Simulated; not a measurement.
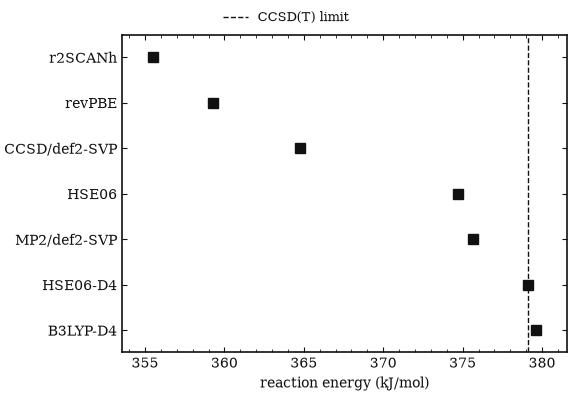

Electronic reaction energy of CH₅FOSi (CO[SiH2]F) → CH₂ ([CH2]) [triplet] + SiH₃OF (O[SiH2]F) (SMILES in brackets) at several levels (functionals in def2-TZVPP unless a basis is named), isolated molecules at PBE0-D4 triple-zeta geometries, minima by their frequencies, no zero-point or thermal terms. The line is frozen-core CCSD(T) at the basis limit (MP2 extrapolated from triple and quadruple zeta, plus CCSD(T) less MP2 in a smaller set). No dispersion term is added to r2SCANh, revPBE and HSE06. The distance of CCSD/def2-SVP and MP2/def2-SVP to the limit includes basis error. The limit lies 9.2 kJ/mol from CCSD(T)/def2-TZVPP, so the line itself is uncertain by a part of that.

Q: What range do the values span, the line included?

A: From 355.5 kJ/mol (r2SCANh) to 379.6 kJ/mol (B3LYP-D4).

Q: Give the values.

A:
```tsv
level	kJ/mol	less CCSD(T) limit
r2SCANh	355.5	−23.6
revPBE	359.3	−19.8
CCSD/def2-SVP	364.7	−14.4
HSE06	374.7	−4.4
MP2/def2-SVP	375.6	−3.5
HSE06-D4	379.1	0.0
B3LYP-D4	379.6	0.5
CCSD(T) limit	379.1	0.0
```

Caveats: one conformer of each flexible molecule; other spin states of the triplet species weren't compared here.
